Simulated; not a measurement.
# Molecular dynamics of C2H5NSi (part 1 of 5)

C2H5NSi, SMILES C=C=N[SiH3], computed with RKS PBE-D4/def2-SVP.

It belongs to a series of runs on one base structure; here: dynamics from the last frame of an earlier run. Figures and captions count atoms from 1; the log counts them from 0 in places.

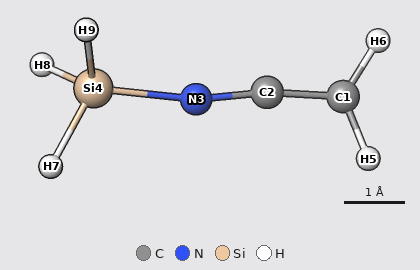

**Figure 1.** The input geometry (ball-and-stick view, seen at a tilt; atoms are numbered from 1 in the order of the input). Bond lengths as drawn: C–C 1.30 Å, C–H 1.12 Å, C–N 1.23 Å, H–Si 1.48 to 1.57 Å and N–Si 1.76 Å.

**The input**
```yaml
crystal:
  periodic: [false, false, false]
  atoms:
    - { symbol: C, position_ang: [0.153673, 1.924337, -1.393617] }
    - { symbol: C, position_ang: [0.152071, 0.876981, -0.622149] }
    - { symbol: "N", position_ang: [0.173857, -0.211941, -0.051362] }
    - { symbol: Si, position_ang: [0.145291, -1.574613, 1.061611] }
    - { symbol: H, position_ang: [0.247402, 1.67516, -2.482414] }
    - { symbol: H, position_ang: [0.16337, 2.952629, -0.946086] }
    - { symbol: H, position_ang: [0.363792, -2.9788, 0.39117] }
    - { symbol: H, position_ang: [-1.113841, -1.783746, 1.808506] }
    - { symbol: H, position_ang: [1.32591, -1.407809, 1.995498] }
basis:
  gaussian: { orbitals: def2-SVP }
hamiltonian:
  xc: pbe
  dispersion: d4
md:
  timestep: 0.5
  n_steps: 100
  ensemble: nve
  temperature: 500.0
  initial_velocities: maxwell_boltzmann
  seed: 721447
```

Launch command:
```bash
dft run input.yaml --threads 1 --pin off --max-ram 2048MiB --backend cpu --events-out ev --progress --plain --runs-dir out
```

**The program's output**
```
Engine: dft, aarch64-unknown-linux-gnu
Functional definition: PBE
  parameter kappa = 0.804
  parameter beta = 0.06672455060314922
  exchange = pbe_x(kappa = kappa, mu = beta*pi^2/3)
  correlation = pbe_c(beta = beta)
974 factors; their error is unknown
mean field evaluation 1: about -11500.2460 eV, gradient 5.5e1 eV
mean field evaluation 2: about -11487.3468 eV, gradient 8.5e1 eV
mean field evaluation 4: about -11507.6109 eV, gradient 9.1e0 eV
mean field evaluation 8: about -11507.7988 eV, gradient 2.6e-1 eV
mean field evaluation 16: about -11507.7413 eV, gradient 9.6e-5 eV
mean field -11507.74130123 eV, -422.9016925931 hartree, gradient 1.8e-5 eV, S^2 0.000000; 0 other end points of the search recorded, 0 dependent functions left out
the calculation of the forces begins
reference -11507.74133866 eV, -422.9016939684 hartree; 19, 19 occupied and 66, 66 virtual orbitals, 974 factors
md step     0: t =     0.00 fs  T =   500.0 K  F+E_penalty+E_count = -11507.89281966 eV  E_kin = 0.452410 eV  conserved = -11507.44040966 eV  (26 SCF iters)
these checks for a lower state are left out or cut short: starts, cluster_reference, orbital_swaps, neighbouring_geometries, increment
974 factors; their error is unknown
mean field -11507.75390204 eV, -422.9021556643 hartree, gradient 1.9e-5 eV, S^2 0.000000; 0 other end points of the search recorded, 0 dependent functions left out
the calculation of the forces begins
reference -11507.75393945 eV, -422.9021570390 hartree; 19, 19 occupied and 66, 66 virtual orbitals, 974 factors
md step     1: t =     0.50 fs  T =   513.7 K  F+E_penalty+E_count = -11507.90541494 eV  E_kin = 0.464806 eV  conserved = -11507.44060900 eV  (29 SCF iters, 3 dispersion substeps)
[... from here on the SCF iterations and repeated set-up lines of each step are left out, up to the last step ...]
md step     2: t =     1.00 fs  T =   521.8 K  F+E_penalty+E_count = -11507.91278561 eV  E_kin = 0.472121 eV  conserved = -11507.44066489 eV  (30 SCF iters, 3 dispersion substeps)
md step     3: t =     1.50 fs  T =   523.6 K  F+E_penalty+E_count = -11507.91428652 eV  E_kin = 0.473772 eV  conserved = -11507.44051437 eV  (30 SCF iters, 3 dispersion substeps)
md step     4: t =     2.00 fs  T =   521.9 K  F+E_penalty+E_count = -11507.91239832 eV  E_kin = 0.472197 eV  conserved = -11507.44020122 eV  (30 SCF iters, 3 dispersion substeps)
md step     5: t =     2.50 fs  T =   521.7 K  F+E_penalty+E_count = -11507.91194709 eV  E_kin = 0.472045 eV  conserved = -11507.43990170 eV  (30 SCF iters, 3 dispersion substeps)
md step     6: t =     3.00 fs  T =   527.8 K  F+E_penalty+E_count = -11507.91741326 eV  E_kin = 0.477575 eV  conserved = -11507.43983870 eV  (30 SCF iters, 3 dispersion substeps)
md step     7: t =     3.50 fs  T =   541.0 K  F+E_penalty+E_count = -11507.92966046 eV  E_kin = 0.489548 eV  conserved = -11507.44011198 eV  (31 SCF iters, 3 dispersion substeps)
md step     8: t =     4.00 fs  T =   556.9 K  F+E_penalty+E_count = -11507.94450802 eV  E_kin = 0.503908 eV  conserved = -11507.44060046 eV  (30 SCF iters, 3 dispersion substeps)
md step     9: t =     4.50 fs  T =   567.5 K  F+E_penalty+E_count = -11507.95453023 eV  E_kin = 0.513488 eV  conserved = -11507.44104262 eV  (31 SCF iters, 3 dispersion substeps)
md step    10: t =     5.00 fs  T =   565.5 K  F+E_penalty+E_count = -11507.95292695 eV  E_kin = 0.511707 eV  conserved = -11507.44122035 eV  (30 SCF iters, 3 dispersion substeps)
md step    11: t =     5.50 fs  T =   547.9 K  F+E_penalty+E_count = -11507.93681052 eV  E_kin = 0.495728 eV  conserved = -11507.44108228 eV  (31 SCF iters, 3 dispersion substeps)
md step    12: t =     6.00 fs  T =   516.5 K  F+E_penalty+E_count = -11507.90808604 eV  E_kin = 0.467359 eV  conserved = -11507.44072742 eV  (31 SCF iters, 3 dispersion substeps)
md step    13: t =     6.50 fs  T =   477.2 K  F+E_penalty+E_count = -11507.87204945 eV  E_kin = 0.431735 eV  conserved = -11507.44031441 eV  (31 SCF iters, 3 dispersion substeps)
md step    14: t =     7.00 fs  T =   436.6 K  F+E_penalty+E_count = -11507.83502854 eV  E_kin = 0.395058 eV  conserved = -11507.43997050 eV  (31 SCF iters, 3 dispersion substeps)
md step    15: t =     7.50 fs  T =   400.8 K  F+E_penalty+E_count = -11507.80239792 eV  E_kin = 0.362640 eV  conserved = -11507.43975764 eV  (31 SCF iters, 3 dispersion substeps)
md step    16: t =     8.00 fs  T =   373.4 K  F+E_penalty+E_count = -11507.77755807 eV  E_kin = 0.337878 eV  conserved = -11507.43968036 eV  (31 SCF iters, 3 dispersion substeps)
md step    17: t =     8.50 fs  T =   356.0 K  F+E_penalty+E_count = -11507.76178735 eV  E_kin = 0.322072 eV  conserved = -11507.43971544 eV  (28 SCF iters, 3 dispersion substeps)
md step    18: t =     9.00 fs  T =   347.8 K  F+E_penalty+E_count = -11507.75455052 eV  E_kin = 0.314714 eV  conserved = -11507.43983649 eV  (31 SCF iters, 3 dispersion substeps)
md step    19: t =     9.50 fs  T =   346.9 K  F+E_penalty+E_count = -11507.75390467 eV  E_kin = 0.313883 eV  conserved = -11507.44002156 eV  (31 SCF iters, 3 dispersion substeps)
md step    20: t =    10.00 fs  T =   349.9 K  F+E_penalty+E_count = -11507.75687190 eV  E_kin = 0.316624 eV  conserved = -11507.44024804 eV  (31 SCF iters, 3 dispersion substeps)
md step    21: t =    10.50 fs  T =   353.0 K  F+E_penalty+E_count = -11507.75984627 eV  E_kin = 0.319365 eV  conserved = -11507.44048085 eV  (31 SCF iters, 3 dispersion substeps)
md step    22: t =    11.00 fs  T =   352.0 K  F+E_penalty+E_count = -11507.75919490 eV  E_kin = 0.318531 eV  conserved = -11507.44066436 eV  (31 SCF iters, 3 dispersion substeps)
md step    23: t =    11.50 fs  T =   344.2 K  F+E_penalty+E_count = -11507.75215813 eV  E_kin = 0.311431 eV  conserved = -11507.44072747 eV  (31 SCF iters, 3 dispersion substeps)
md step    24: t =    12.00 fs  T =   328.6 K  F+E_penalty+E_count = -11507.73794058 eV  E_kin = 0.297328 eV  conserved = -11507.44061275 eV  (31 SCF iters, 3 dispersion substeps)
md step    25: t =    12.50 fs  T =   307.5 K  F+E_penalty+E_count = -11507.71853681 eV  E_kin = 0.278215 eV  conserved = -11507.44032191 eV  (31 SCF iters, 3 dispersion substeps)
md step    26: t =    13.00 fs  T =   285.8 K  F+E_penalty+E_count = -11507.69859519 eV  E_kin = 0.258640 eV  conserved = -11507.43995516 eV  (31 SCF iters, 3 dispersion substeps)
md step    27: t =    13.50 fs  T =   269.8 K  F+E_penalty+E_count = -11507.68383538 eV  E_kin = 0.244152 eV  conserved = -11507.43968327 eV  (31 SCF iters, 3 dispersion substeps)
md step    28: t =    14.00 fs  T =   264.0 K  F+E_penalty+E_count = -11507.67847583 eV  E_kin = 0.238831 eV  conserved = -11507.43964520 eV  (31 SCF iters, 3 dispersion substeps)
md step    29: t =    14.50 fs  T =   268.9 K  F+E_penalty+E_count = -11507.68317085 eV  E_kin = 0.243326 eV  conserved = -11507.43984533 eV  (31 SCF iters, 3 dispersion substeps)
md step    30: t =    15.00 fs  T =   281.6 K  F+E_penalty+E_count = -11507.69495133 eV  E_kin = 0.254807 eV  conserved = -11507.44014477 eV  (31 SCF iters, 3 dispersion substeps)
md step    31: t =    15.50 fs  T =   297.2 K  F+E_penalty+E_count = -11507.70926105 eV  E_kin = 0.268895 eV  conserved = -11507.44036634 eV  (31 SCF iters, 3 dispersion substeps)
md step    32: t =    16.00 fs  T =   311.8 K  F+E_penalty+E_count = -11507.72258054 eV  E_kin = 0.282163 eV  conserved = -11507.44041719 eV  (30 SCF iters, 3 dispersion substeps)
md step    33: t =    16.50 fs  T =   324.4 K  F+E_penalty+E_count = -11507.73388161 eV  E_kin = 0.293557 eV  conserved = -11507.44032492 eV  (30 SCF iters, 3 dispersion substeps)
md step    34: t =    17.00 fs  T =   336.1 K  F+E_penalty+E_count = -11507.74431055 eV  E_kin = 0.304122 eV  conserved = -11507.44018868 eV  (31 SCF iters, 3 dispersion substeps)
md step    35: t =    17.50 fs  T =   348.9 K  F+E_penalty+E_count = -11507.75576960 eV  E_kin = 0.315669 eV  conserved = -11507.44010069 eV  (30 SCF iters, 3 dispersion substeps)
md step    36: t =    18.00 fs  T =   364.1 K  F+E_penalty+E_count = -11507.76952855 eV  E_kin = 0.329428 eV  conserved = -11507.44010076 eV  (28 SCF iters, 3 dispersion substeps)
md step    37: t =    18.50 fs  T =   381.7 K  F+E_penalty+E_count = -11507.78558653 eV  E_kin = 0.345412 eV  conserved = -11507.44017465 eV  (30 SCF iters, 3 dispersion substeps)
md step    38: t =    19.00 fs  T =   400.7 K  F+E_penalty+E_count = -11507.80282721 eV  E_kin = 0.362543 eV  conserved = -11507.44028419 eV  (30 SCF iters, 3 dispersion substeps)
md step    39: t =    19.50 fs  T =   419.0 K  F+E_penalty+E_count = -11507.81955876 eV  E_kin = 0.379161 eV  conserved = -11507.44039799 eV  (30 SCF iters, 3 dispersion substeps)
md step    40: t =    20.00 fs  T =   434.9 K  F+E_penalty+E_count = -11507.83400433 eV  E_kin = 0.393504 eV  conserved = -11507.44050028 eV  (30 SCF iters, 3 dispersion substeps)
md step    41: t =    20.50 fs  T =   446.5 K  F+E_penalty+E_count = -11507.84456638 eV  E_kin = 0.403980 eV  conserved = -11507.44058675 eV  (30 SCF iters, 3 dispersion substeps)
md step    42: t =    21.00 fs  T =   452.3 K  F+E_penalty+E_count = -11507.84993592 eV  E_kin = 0.409287 eV  conserved = -11507.44064921 eV  (30 SCF iters, 3 dispersion substeps)
md step    43: t =    21.50 fs  T =   451.6 K  F+E_penalty+E_count = -11507.84926108 eV  E_kin = 0.408598 eV  conserved = -11507.44066331 eV  (31 SCF iters, 3 dispersion substeps)
md step    44: t =    22.00 fs  T =   444.2 K  F+E_penalty+E_count = -11507.84254937 eV  E_kin = 0.401962 eV  conserved = -11507.44058688 eV  (30 SCF iters, 3 dispersion substeps)
md step    45: t =    22.50 fs  T =   432.0 K  F+E_penalty+E_count = -11507.83127950 eV  E_kin = 0.390894 eV  conserved = -11507.44038596 eV  (30 SCF iters, 3 dispersion substeps)
md step    46: t =    23.00 fs  T =   418.6 K  F+E_penalty+E_count = -11507.81884065 eV  E_kin = 0.378763 eV  conserved = -11507.44007811 eV  (31 SCF iters, 3 dispersion substeps)
md step    47: t =    23.50 fs  T =   409.3 K  F+E_penalty+E_count = -11507.81015071 eV  E_kin = 0.370383 eV  conserved = -11507.43976768 eV  (31 SCF iters, 3 dispersion substeps)
md step    48: t =    24.00 fs  T =   409.3 K  F+E_penalty+E_count = -11507.80999322 eV  E_kin = 0.370371 eV  conserved = -11507.43962203 eV  (30 SCF iters, 3 dispersion substeps)
md step    49: t =    24.50 fs  T =   420.8 K  F+E_penalty+E_count = -11507.82052037 eV  E_kin = 0.380757 eV  conserved = -11507.43976344 eV  (30 SCF iters, 3 dispersion substeps)
md step    50: t =    25.00 fs  T =   441.3 K  F+E_penalty+E_count = -11507.83948525 eV  E_kin = 0.399325 eV  conserved = -11507.44016009 eV  (29 SCF iters, 3 dispersion substeps)
md step    51: t =    25.50 fs  T =   464.4 K  F+E_penalty+E_count = -11507.86077868 eV  E_kin = 0.420161 eV  conserved = -11507.44061788 eV  (30 SCF iters, 3 dispersion substeps)
md step    52: t =    26.00 fs  T =   482.3 K  F+E_penalty+E_count = -11507.87733110 eV  E_kin = 0.436427 eV  conserved = -11507.44090394 eV  (30 SCF iters, 3 dispersion substeps)
md step    53: t =    26.50 fs  T =   490.4 K  F+E_penalty+E_count = -11507.88459959 eV  E_kin = 0.443705 eV  conserved = -11507.44089440 eV  (31 SCF iters, 3 dispersion substeps)
md step    54: t =    27.00 fs  T =   488.3 K  F+E_penalty+E_count = -11507.88247695 eV  E_kin = 0.441844 eV  conserved = -11507.44063308 eV  (29 SCF iters, 3 dispersion substeps)
md step    55: t =    27.50 fs  T =   480.1 K  F+E_penalty+E_count = -11507.87471062 eV  E_kin = 0.434432 eV  conserved = -11507.44027890 eV  (29 SCF iters, 3 dispersion substeps)
md step    56: t =    28.00 fs  T =   471.4 K  F+E_penalty+E_count = -11507.86656590 eV  E_kin = 0.426568 eV  conserved = -11507.43999811 eV  (31 SCF iters, 3 dispersion substeps)
md step    57: t =    28.50 fs  T =   466.9 K  F+E_penalty+E_count = -11507.86232642 eV  E_kin = 0.422450 eV  conserved = -11507.43987674 eV  (30 SCF iters, 3 dispersion substeps)
md step    58: t =    29.00 fs  T =   468.6 K  F+E_penalty+E_count = -11507.86394363 eV  E_kin = 0.424042 eV  conserved = -11507.43990124 eV  (31 SCF iters, 3 dispersion substeps)
md step    59: t =    29.50 fs  T =   476.5 K  F+E_penalty+E_count = -11507.87114835 eV  E_kin = 0.431143 eV  conserved = -11507.44000486 eV  (30 SCF iters, 3 dispersion substeps)
md step    60: t =    30.00 fs  T =   488.8 K  F+E_penalty+E_count = -11507.88240670 eV  E_kin = 0.442283 eV  conserved = -11507.44012405 eV  (30 SCF iters, 3 dispersion substeps)
md step    61: t =    30.50 fs  T =   503.6 K  F+E_penalty+E_count = -11507.89587577 eV  E_kin = 0.455646 eV  conserved = -11507.44023026 eV  (30 SCF iters, 3 dispersion substeps)
md step    62: t =    31.00 fs  T =   519.0 K  F+E_penalty+E_count = -11507.90988442 eV  E_kin = 0.469562 eV  conserved = -11507.44032275 eV  (30 SCF iters, 3 dispersion substeps)
md step    63: t =    31.50 fs  T =   533.4 K  F+E_penalty+E_count = -11507.92301041 eV  E_kin = 0.482607 eV  conserved = -11507.44040387 eV  (31 SCF iters, 3 dispersion substeps)
md step    64: t =    32.00 fs  T =   545.6 K  F+E_penalty+E_count = -11507.93410257 eV  E_kin = 0.493646 eV  conserved = -11507.44045677 eV  (30 SCF iters, 3 dispersion substeps)
md step    65: t =    32.50 fs  T =   554.9 K  F+E_penalty+E_count = -11507.94253817 eV  E_kin = 0.502088 eV  conserved = -11507.44044989 eV  (31 SCF iters, 3 dispersion substeps)
md step    66: t =    33.00 fs  T =   561.8 K  F+E_penalty+E_count = -11507.94867000 eV  E_kin = 0.508309 eV  conserved = -11507.44036135 eV  (31 SCF iters, 3 dispersion substeps)
md step    67: t =    33.50 fs  T =   567.9 K  F+E_penalty+E_count = -11507.95407475 eV  E_kin = 0.513857 eV  conserved = -11507.44021775 eV  (31 SCF iters, 3 dispersion substeps)
md step    68: t =    34.00 fs  T =   575.8 K  F+E_penalty+E_count = -11507.96106445 eV  E_kin = 0.520956 eV  conserved = -11507.44010871 eV  (31 SCF iters, 3 dispersion substeps)
md step    69: t =    34.50 fs  T =   587.0 K  F+E_penalty+E_count = -11507.97128897 eV  E_kin = 0.531143 eV  conserved = -11507.44014627 eV  (31 SCF iters, 3 dispersion substeps)
md step    70: t =    35.00 fs  T =   600.9 K  F+E_penalty+E_count = -11507.98406355 eV  E_kin = 0.543682 eV  conserved = -11507.44038109 eV  (30 SCF iters, 3 dispersion substeps)
md step    71: t =    35.50 fs  T =   613.3 K  F+E_penalty+E_count = -11507.99566872 eV  E_kin = 0.554931 eV  conserved = -11507.44073782 eV  (29 SCF iters, 3 dispersion substeps)
md step    72: t =    36.00 fs  T =   618.3 K  F+E_penalty+E_count = -11508.00052495 eV  E_kin = 0.559486 eV  conserved = -11507.44103869 eV  (29 SCF iters, 3 dispersion substeps)
md step    73: t =    36.50 fs  T =   610.9 K  F+E_penalty+E_count = -11507.99386221 eV  E_kin = 0.552752 eV  conserved = -11507.44111038 eV  (29 SCF iters, 3 dispersion substeps)
md step    74: t =    37.00 fs  T =   589.6 K  F+E_penalty+E_count = -11507.97434126 eV  E_kin = 0.533453 eV  conserved = -11507.44088800 eV  (31 SCF iters, 3 dispersion substeps)
md step    75: t =    37.50 fs  T =   557.7 K  F+E_penalty+E_count = -11507.94506053 eV  E_kin = 0.504606 eV  conserved = -11507.44045433 eV  (28 SCF iters, 3 dispersion substeps)
md step    76: t =    38.00 fs  T =   522.1 K  F+E_penalty+E_count = -11507.91237272 eV  E_kin = 0.472384 eV  conserved = -11507.43998898 eV  (30 SCF iters, 3 dispersion substeps)
md step    77: t =    38.50 fs  T =   490.2 K  F+E_penalty+E_count = -11507.88322371 eV  E_kin = 0.443553 eV  conserved = -11507.43967031 eV  (30 SCF iters, 3 dispersion substeps)
md step    78: t =    39.00 fs  T =   467.4 K  F+E_penalty+E_count = -11507.86247489 eV  E_kin = 0.422890 eV  conserved = -11507.43958491 eV  (30 SCF iters, 3 dispersion substeps)
md step    79: t =    39.50 fs  T =   455.1 K  F+E_penalty+E_count = -11507.85153218 eV  E_kin = 0.411828 eV  conserved = -11507.43970451 eV  (31 SCF iters, 3 dispersion substeps)
md step    80: t =    40.00 fs  T =   451.7 K  F+E_penalty+E_count = -11507.84867065 eV  E_kin = 0.408739 eV  conserved = -11507.43993136 eV  (31 SCF iters, 3 dispersion substeps)
md step    81: t =    40.50 fs  T =   453.4 K  F+E_penalty+E_count = -11507.85044166 eV  E_kin = 0.410276 eV  conserved = -11507.44016542 eV  (31 SCF iters, 3 dispersion substeps)
md step    82: t =    41.00 fs  T =   456.3 K  F+E_penalty+E_count = -11507.85317607 eV  E_kin = 0.412828 eV  conserved = -11507.44034844 eV  (30 SCF iters, 3 dispersion substeps)
md step    83: t =    41.50 fs  T =   456.9 K  F+E_penalty+E_count = -11507.85392004 eV  E_kin = 0.413454 eV  conserved = -11507.44046578 eV  (31 SCF iters, 3 dispersion substeps)
md step    84: t =    42.00 fs  T =   453.4 K  F+E_penalty+E_count = -11507.85073200 eV  E_kin = 0.410208 eV  conserved = -11507.44052437 eV  (31 SCF iters, 3 dispersion substeps)
md step    85: t =    42.50 fs  T =   444.4 K  F+E_penalty+E_count = -11507.84264335 eV  E_kin = 0.402115 eV  conserved = -11507.44052835 eV  (31 SCF iters, 3 dispersion substeps)
md step    86: t =    43.00 fs  T =   430.1 K  F+E_penalty+E_count = -11507.82962529 eV  E_kin = 0.389157 eV  conserved = -11507.44046812 eV  (31 SCF iters, 3 dispersion substeps)
md step    87: t =    43.50 fs  T =   411.5 K  F+E_penalty+E_count = -11507.81270351 eV  E_kin = 0.372369 eV  conserved = -11507.44033403 eV  (31 SCF iters, 3 dispersion substeps)
md step    88: t =    44.00 fs  T =   391.2 K  F+E_penalty+E_count = -11507.79405897 eV  E_kin = 0.353921 eV  conserved = -11507.44013814 eV  (31 SCF iters, 3 dispersion substeps)
md step    89: t =    44.50 fs  T =   372.3 K  F+E_penalty+E_count = -11507.77677602 eV  E_kin = 0.336840 eV  conserved = -11507.43993625 eV  (31 SCF iters, 3 dispersion substeps)
md step    90: t =    45.00 fs  T =   358.2 K  F+E_penalty+E_count = -11507.76395904 eV  E_kin = 0.324142 eV  conserved = -11507.43981726 eV  (31 SCF iters, 3 dispersion substeps)
md step    91: t =    45.50 fs  T =   350.9 K  F+E_penalty+E_count = -11507.75739505 eV  E_kin = 0.317539 eV  conserved = -11507.43985607 eV  (30 SCF iters, 3 dispersion substeps)
md step    92: t =    46.00 fs  T =   349.7 K  F+E_penalty+E_count = -11507.75649208 eV  E_kin = 0.316443 eV  conserved = -11507.44004888 eV  (30 SCF iters, 3 dispersion substeps)
md step    93: t =    46.50 fs  T =   351.5 K  F+E_penalty+E_count = -11507.75838392 eV  E_kin = 0.318087 eV  conserved = -11507.44029676 eV  (30 SCF iters, 3 dispersion substeps)
md step    94: t =    47.00 fs  T =   352.5 K  F+E_penalty+E_count = -11507.75942736 eV  E_kin = 0.318970 eV  conserved = -11507.44045744 eV  (28 SCF iters, 3 dispersion substeps)
md step    95: t =    47.50 fs  T =   350.2 K  F+E_penalty+E_count = -11507.75728733 eV  E_kin = 0.316844 eV  conserved = -11507.44044347 eV  (31 SCF iters, 3 dispersion substeps)
md step    96: t =    48.00 fs  T =   344.7 K  F+E_penalty+E_count = -11507.75221771 eV  E_kin = 0.311935 eV  conserved = -11507.44028287 eV  (31 SCF iters, 3 dispersion substeps)
md step    97: t =    48.50 fs  T =   338.8 K  F+E_penalty+E_count = -11507.74663735 eV  E_kin = 0.306537 eV  conserved = -11507.44010040 eV  (31 SCF iters, 3 dispersion substeps)
md step    98: t =    49.00 fs  T =   335.2 K  F+E_penalty+E_count = -11507.74329257 eV  E_kin = 0.303266 eV  conserved = -11507.44002666 eV  (31 SCF iters, 3 dispersion substeps)
md step    99: t =    49.50 fs  T =   335.1 K  F+E_penalty+E_count = -11507.74332585 eV  E_kin = 0.303219 eV  conserved = -11507.44010732 eV  (31 SCF iters, 3 dispersion substeps)
these checks for a lower state are left out or cut short: starts, cluster_reference, orbital_swaps, neighbouring_geometries, increment
974 factors; their error is unknown
mean field -11507.59333880 eV, -422.8962550741 hartree, gradient 2.2e-5 eV, S^2 0.000000; 0 other end points of the search recorded, 0 dependent functions left out
the calculation of the forces begins
reference -11507.59337488 eV, -422.8962564000 hartree; 19, 19 occupied and 66, 66 virtual orbitals, 974 factors
974 factors; their error is unknown
mean field evaluation 832: about -11507.5933 eV, gradient 3.6e-4 eV
mean field -11507.59333880 eV, -422.8962550741 hartree, gradient 2.4e-5 eV, S^2 0.000000; 1 other end points of the search recorded, 0 dependent functions left out
the calculation of the forces begins
reference -11507.59337488 eV, -422.8962564000 hartree; 19, 19 occupied and 66, 66 virtual orbitals, 974 factors
md step   100: t =    50.00 fs  T =   337.4 K  F+E_penalty+E_count = -11507.74557827 eV  E_kin = 0.305296 eV  conserved = -11507.44028193 eV  (27 SCF iters, 3 dispersion substeps)
```

Timing: the PBE-D4/def2-SVP dynamics run behind this (9 atoms in its input) needed 5.6 min of wall time on one thread of Arm Neoverse N1, with a peak memory of 0.11 GiB. The host was shared with other jobs. The program was a development build.
